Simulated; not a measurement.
**ClGaH2O2: molecular dynamics**

Aim: follow the molecule's vibrations and see whether its bonds hold. The start is relaxed first. Runs: 150 steps of 0.25 fs under a Langevin thermostat at 1000 K; 150 steps of 1 fs under a Nosé-Hoover thermostat, set from 100 K to 25 K by a schedule.

Method: RKS PBE/def2-SVP.

### 1 The system as given

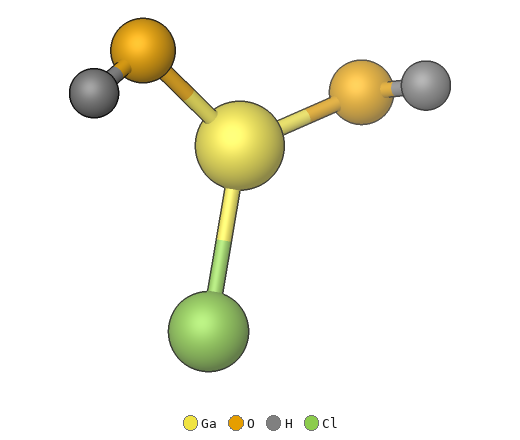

Start, viewed from a chosen angle; gallium yellow, oxygen amber, hydrogen grey, chlorine green.

As a file:

```xyz
6

Ga    0.0000    0.0000    0.0000
O     0.0000    0.0000    1.7900
H    -0.9095   -0.2814    2.1271
O     1.5501    0.0000   -0.8950
H     1.8500   -0.9519   -1.0499
Cl   -1.9398    0.0000   -1.1200
```

### 2 Preparing the start

The input, input.yaml:

```yaml
crystal:
  periodic: [false, false, false]
  atoms:
    - { symbol: Ga, position_ang: [0.0, 0.0, 0.0] }
    - { symbol: O, position_ang: [0.0, 0.0, 1.79] }
    - { symbol: H, position_ang: [-0.9095, -0.2814, 2.1271] }
    - { symbol: O, position_ang: [1.5501, 0.0, -0.895] }
    - { symbol: H, position_ang: [1.85, -0.9519, -1.0499] }
    - { symbol: Cl, position_ang: [-1.9398, 0.0, -1.12] }
basis:
  gaussian: { orbitals: def2-SVP }
hamiltonian:
  xc: pbe
relax:
  f_tol: 0.02
  max_steps: 40
```

Command:

```sh
dft run input.yaml --threads 2 --pin off --max-ram 3072MiB --backend cpu --events-out ev --progress --plain --runs-dir out
```

Log (excerpt; [...] marks lines left out):

```text
Warning: RAYON_NUM_THREADS=2 ignored (pool sized by the plan → 2); use --threads N
[...]
Functional definition: PBE
[...]
952 factors; their error is unknown
[...]
mean field -68998.83127453 eV, -2535.6602802515 hartree, gradient 8.3e-5 eV, S^2 0.000000; 0 other end points of the search recorded, 0 dependent functions left out
[...]
reference -68998.83131096 eV, -2535.6602815901 hartree; 33, 33 occupied and 55, 55 virtual orbitals, 952 factors
relax step   1: F+E_penalty+E_count = -68998.83127453 eV  Δ(F+E_penalty+E_count) = +0.000e0 eV  max|allowed force component| = 1.389e0 eV/Å  Δτ_max = 0.0000 Å  (26 SCF iters, accepted)
[...]
relax step   7: F+E_penalty+E_count = -68999.09612686 eV  Δ(F+E_penalty+E_count) = -2.007e-2 eV  max|allowed force component| = 1.896e-1 eV/Å  Δτ_max = 0.2000 Å  (31 SCF iters, accepted)
[...]
relax step   8: F+E_penalty+E_count = -68999.10243206 eV  Δ(F+E_penalty+E_count) = -6.305e-3 eV  max|allowed force component| = 9.791e-3 eV/Å  Δτ_max = 0.0355 Å  (25 SCF iters, accepted)
952 factors; their error is unknown
[...]
mean field -68999.10243206 eV, -2535.6702451069 hartree, gradient 8.7e-5 eV, S^2 0.000000; 1 other end points of the search recorded, 0 dependent functions left out
[...]
reference -68999.10246646 eV, -2535.6702463708 hartree; 33, 33 occupied and 55, 55 virtual orbitals, 952 factors
Total energy: -68999.10246646 eV, -2535.6702463708 hartree
Atom 0 at     0.051159    -0.202579     0.112745 Å, force    -0.008866    -0.005446    -0.004783 eV/Å
Atom 1 at    -0.081869    -0.043132     1.887656 Å, force     0.009791    -0.000979    -0.002725 eV/Å
Atom 2 at    -1.014967     0.046636     2.158279 Å, force    -0.000151     0.001606    -0.004948 eV/Å
Atom 3 at     1.680786    -0.389668    -0.596287 Å, force     0.000129     0.002282     0.007319 eV/Å
Atom 4 at     1.628427    -0.469403    -1.567355 Å, force    -0.003548     0.001453     0.003326 eV/Å
Atom 5 at    -1.712736    -0.175153    -1.142838 Å, force     0.002645     0.001084     0.001811 eV/Å
Dipole moment:    -0.190178     0.002488    -0.135202 e Å
```

Wall time 12 s (2 threads of Arm Neoverse V1, shared host); peak memory 0.13 GiB.

Step by step:

```tsv
step	energy from step 1 (eV)	largest force component (eV/Å)
1	0.0000	1.3891
2	-0.0260	2.3435
3	-0.0844	0.7955
4	-0.0896	0.6067
5	-0.1844	0.4514
6	-0.2448	0.2378
7	-0.2649	0.1896
8	-0.2712	0.0098
```

Step 1 is the start.

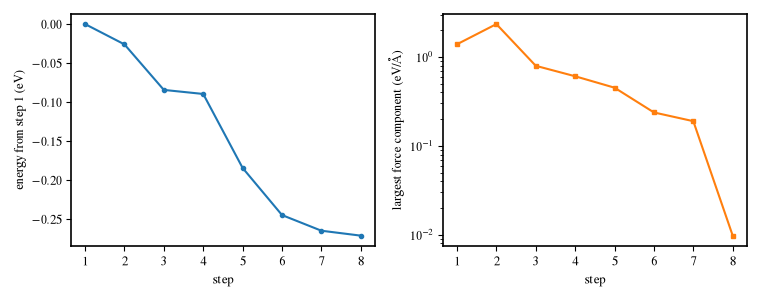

How energy and force went from step to step.

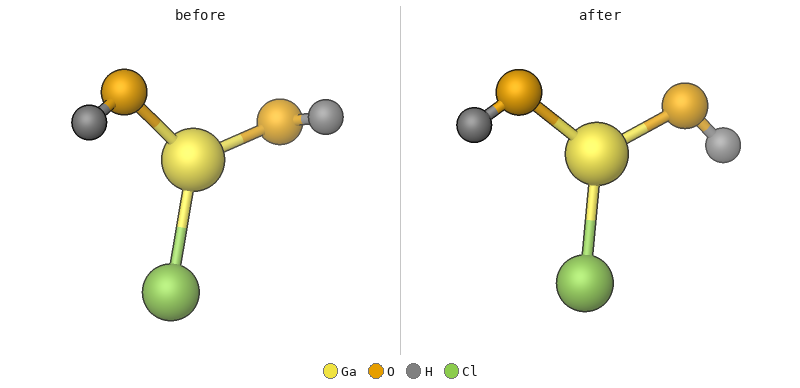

The structure before (left) and after (right), drawn at the same scale.

After: Bond lengths: Ga1–O2 1.787 Å, O2–H3 0.976 Å, Ga1–O4 1.787 Å, O4–H5 0.976 Å, Ga1–Cl6 2.165 Å. Angles: Ga1–O2–H3 110.8°, O2–Ga1–O4 118.1°, O2–Ga1–Cl6 120.9°, O4–Ga1–Cl6 120.9°, Ga1–O4–H5 110.8°.

### 3 Run 1

150 steps of 0.25 fs under a Langevin thermostat at 1000 K, from the relaxed start.

The input, input.yaml:

```yaml
crystal:
  periodic: [false, false, false]
  atoms:
    - { symbol: Ga, position_ang: [0.051159, -0.202579, 0.112745] }
    - { symbol: O, position_ang: [-0.081869, -0.043132, 1.887656] }
    - { symbol: H, position_ang: [-1.014967, 0.046636, 2.158279] }
    - { symbol: O, position_ang: [1.680786, -0.389668, -0.596287] }
    - { symbol: H, position_ang: [1.628427, -0.469403, -1.567355] }
    - { symbol: Cl, position_ang: [-1.712736, -0.175153, -1.142838] }
basis:
  gaussian: { orbitals: def2-SVP }
hamiltonian:
  xc: pbe
md:
  timestep: 0.25
  n_steps: 150
  ensemble: nvt_langevin
  temperature: 1000.0
  initial_velocities: maxwell_boltzmann
  seed: 285358
  friction: 0.05
```

Command:

```sh
dft run input.yaml --threads 2 --pin off --max-ram 3072MiB --backend cpu --events-out ev --progress --plain --runs-dir out
```

Log (excerpt; [...] marks lines left out):

```text
Warning: RAYON_NUM_THREADS=2 ignored (pool sized by the plan → 2); use --threads N
[...]
[... 1 set-up line as earlier in the session ...]
[...]
952 factors; their error is unknown
[...]
mean field -68999.10242942 eV, -2535.6702450099 hartree, gradient 5.6e-5 eV, S^2 0.000000; 0 other end points of the search recorded, 0 dependent functions left out
[...]
reference -68999.10246374 eV, -2535.6702462709 hartree; 33, 33 occupied and 55, 55 virtual orbitals, 952 factors
md step     0: t =     0.00 fs  T =   833.3 K  F+E_penalty+E_count = -68999.10242942 eV  E_kin = 0.646300 eV  (26 SCF iters)
[...]
md step    19: t =     4.75 fs  T =   716.7 K  F+E_penalty+E_count = -68998.95258856 eV  E_kin = 0.555840 eV  (27 SCF iters)
[...]
md step    38: t =     9.50 fs  T =   587.6 K  F+E_penalty+E_count = -68998.81961997 eV  E_kin = 0.455685 eV  (26 SCF iters)
[...]
md step    57: t =    14.25 fs  T =   523.5 K  F+E_penalty+E_count = -68998.79426404 eV  E_kin = 0.406001 eV  (27 SCF iters)
[...]
md step    74: t =    18.50 fs  T =   529.0 K  F+E_penalty+E_count = -68998.94816205 eV  E_kin = 0.410263 eV  (27 SCF iters)
md step    75: t =    18.75 fs  T =   663.4 K  F+E_penalty+E_count = -68998.95583287 eV  E_kin = 0.514529 eV  (27 SCF iters)
```

### 4 More of the same log: dynamics from the start

Output, continued (excerpt; [...] marks lines left out):

```text
md step    76: t =    19.00 fs  T =   677.8 K  F+E_penalty+E_count = -68998.95664102 eV  E_kin = 0.525680 eV  (27 SCF iters)
[...]
md step    94: t =    23.50 fs  T =   925.8 K  F+E_penalty+E_count = -68998.95719109 eV  E_kin = 0.718037 eV  (26 SCF iters)
[...]
md step   112: t =    28.00 fs  T =  1002.2 K  F+E_penalty+E_count = -68998.64487018 eV  E_kin = 0.777239 eV  (27 SCF iters)
[...]
md step   130: t =    32.50 fs  T =   656.1 K  F+E_penalty+E_count = -68998.47109145 eV  E_kin = 0.508846 eV  (27 SCF iters)
[...]
md step   148: t =    37.00 fs  T =  1146.6 K  F+E_penalty+E_count = -68998.60633150 eV  E_kin = 0.889224 eV  (27 SCF iters)
[...]
md step   149: t =    37.25 fs  T =  1073.3 K  F+E_penalty+E_count = -68998.56473765 eV  E_kin = 0.832414 eV  (27 SCF iters)
[...]
md step   150: t =    37.50 fs  T =   997.9 K  F+E_penalty+E_count = -68998.52179939 eV  E_kin = 0.773914 eV  (28 SCF iters)
Total energy: -68998.52183515 eV, -2535.6489085638 hartree
Atom 0 at     0.020520    -0.186309     0.192313 Å, force     2.085406    -0.842280    -3.803912 eV/Å
Atom 1 at    -0.139897     0.095777     1.841500 Å, force    -2.409764    -0.120801     4.079359 eV/Å
Atom 2 at    -1.080235    -0.127580     2.193156 Å, force     1.977256     0.618483    -0.671951 eV/Å
Atom 3 at     1.768204    -0.513072    -0.497723 Å, force    -2.634551     1.137091    -2.410777 eV/Å
Atom 4 at     1.549787    -0.292873    -1.520158 Å, force     0.920090    -0.764587     2.799435 eV/Å
Atom 5 at    -1.658558    -0.116935    -1.179404 Å, force     0.061562    -0.027907     0.007845 eV/Å
Dipole moment:    -0.319207    -0.005232     0.019135 e Å
```

Run time: 2.9 min. Hardware: 2 threads of Arm Neoverse V1, shared host; peak memory 0.12 GiB.

### 5 The trajectory

One step in 6; energies are changes from step 0:

```tsv
time (fs)	T (K)	potential energy change (meV/atom)
0.0	833	0.0
1.5	811	5.9
3.0	1026	17.6
4.5	876	23.1
6.0	627	42.7
7.5	744	47.3
9.0	674	42.6
10.5	370	62.5
12.0	466	78.0
13.5	506	60.5
15.0	426	49.3
16.5	407	43.4
18.0	484	29.5
19.5	692	27.2
21.0	642	41.7
22.5	665	36.5
24.0	874	26.9
25.5	1003	57.0
27.0	1165	63.6
28.5	903	89.6
30.0	674	116.0
31.5	781	105.5
33.0	599	109.9
34.5	830	117.3
36.0	1156	76.4
37.5	998	96.8
```

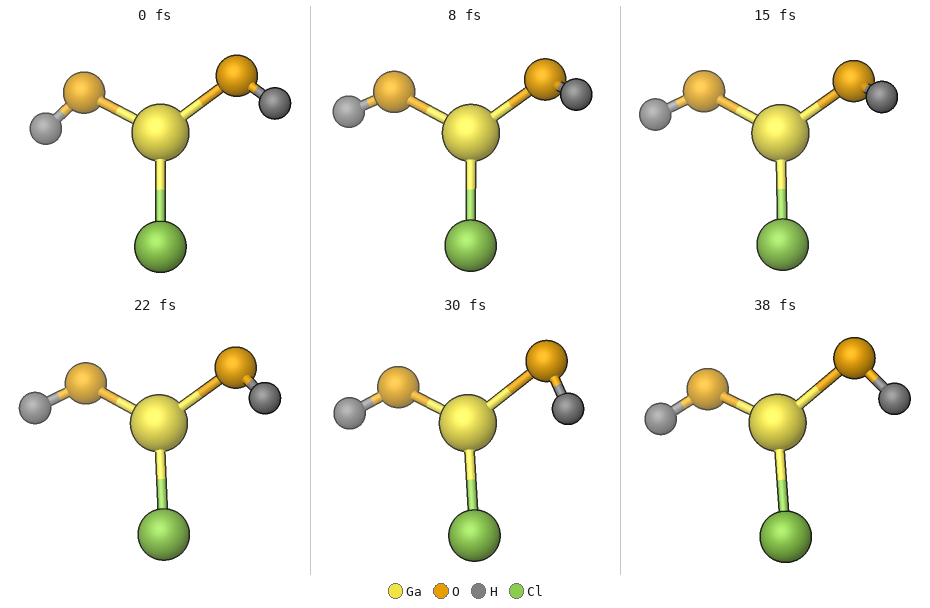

The system at six times, viewed from a chosen angle. Sticks join atoms within a bonding distance in each frame.

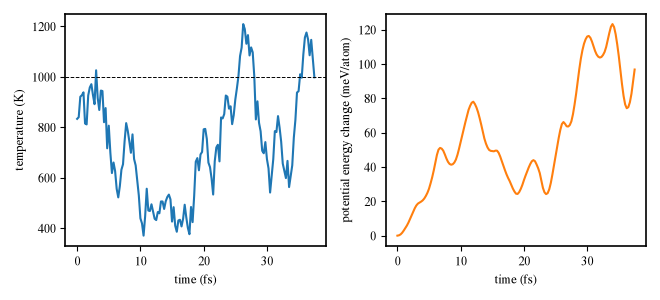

Time series of the run, each on its own scale. The dashed line is the set temperature.

### 6 Positions and forces

Positions (Å) and forces (eV/Å):

```xyz
6
time_fs=4.8 T=717 dE=0.1498
Ga    0.058   -0.201    0.105   -0.814    0.085    0.975
O    -0.074   -0.029    1.889    1.138   -0.125   -0.504
H    -0.850    0.085    2.447   -0.607    0.049   -0.291
O     1.647   -0.415   -0.621    0.735    0.023    0.355
H     1.650   -0.737   -1.533   -0.176   -0.034   -0.339
Cl   -1.693   -0.169   -1.133   -0.276    0.002   -0.197
6
time_fs=9.5 T=588 dE=0.2828
Ga    0.060   -0.198    0.106   -1.693    0.159    1.938
O    -0.048   -0.013    1.913    1.081   -0.096   -0.872
H    -0.833    0.032    2.471   -0.549    0.033   -0.355
O     1.589   -0.460   -0.631    2.095   -0.964   -1.708
H     1.650   -0.939   -1.514   -0.372    0.834    1.305
Cl   -1.674   -0.153   -1.130   -0.562    0.033   -0.307
6
time_fs=14.0 T=506 dE=0.3216
Ga    0.056   -0.200    0.110   -1.571    0.173    2.272
O    -0.044    0.015    1.931   -1.101   -0.274    0.237
H    -0.909   -0.090    2.469    1.595    0.230   -1.639
O     1.570   -0.493   -0.642    2.039   -0.197   -0.244
H     1.599   -0.956   -1.491   -0.219    0.025   -0.231
Cl   -1.651   -0.151   -1.144   -0.743    0.043   -0.395
6
time_fs=18.8 T=663 dE=0.1466
Ga    0.046   -0.207    0.119   -0.116    0.049    1.496
O    -0.055    0.045    1.924    0.671   -0.034   -0.884
H    -0.904   -0.192    2.321   -0.432   -0.020   -0.069
O     1.597   -0.507   -0.652    0.841   -0.598   -1.124
H     1.528   -0.891   -1.574   -0.076    0.579    1.083
Cl   -1.637   -0.153   -1.148   -0.887    0.023   -0.502
6
time_fs=23.5 T=926 dE=0.1452
Ga    0.038   -0.212    0.148    1.143   -0.258   -0.215
O    -0.067    0.028    1.892   -1.173   -0.398    1.330
H    -0.938   -0.248    2.325    1.273    0.518   -0.852
O     1.658   -0.524   -0.634   -0.592    0.297    1.047
H     1.416   -0.775   -1.531    0.051   -0.162   -0.841
Cl   -1.632   -0.156   -1.149   -0.703    0.003   -0.470
6
time_fs=28.0 T=1002 dE=0.4576
Ga    0.026   -0.208    0.171    2.012   -0.532   -2.002
O    -0.097    0.042    1.852    0.078    0.283    2.265
H    -0.945   -0.214    2.241   -0.325    0.064    0.160
O     1.724   -0.543   -0.599   -3.087    0.194   -1.059
H     1.225   -0.652   -1.492    1.688    0.014    0.977
Cl   -1.643   -0.157   -1.155   -0.366   -0.024   -0.341
6
time_fs=32.8 T=628 dE=0.6420
Ga    0.020   -0.198    0.182    2.262   -0.850   -3.474
O    -0.118    0.071    1.824    0.803    0.715    3.123
H    -0.961   -0.154    2.194   -1.282   -0.154    0.693
O     1.764   -0.530   -0.552   -2.214    0.499    1.584
H     1.313   -0.474   -1.398    0.509   -0.176   -1.757
Cl   -1.656   -0.143   -1.165   -0.078   -0.032   -0.169
6
time_fs=37.5 T=998 dE=0.5806
Ga    0.021   -0.186    0.192    2.085   -0.842   -3.804
O    -0.140    0.096    1.841   -2.410   -0.121    4.079
H    -1.080   -0.128    2.193    1.977    0.619   -0.672
O     1.768   -0.513   -0.498   -2.635    1.137   -2.411
H     1.550   -0.293   -1.520    0.920   -0.765    2.799
Cl   -1.659   -0.117   -1.179    0.062   -0.028    0.008
```

On run 1: Against a set 1000 K the second half averages 843 K with a spread of 187 K. No bond forms or breaks.

[end of part 1 of 2]
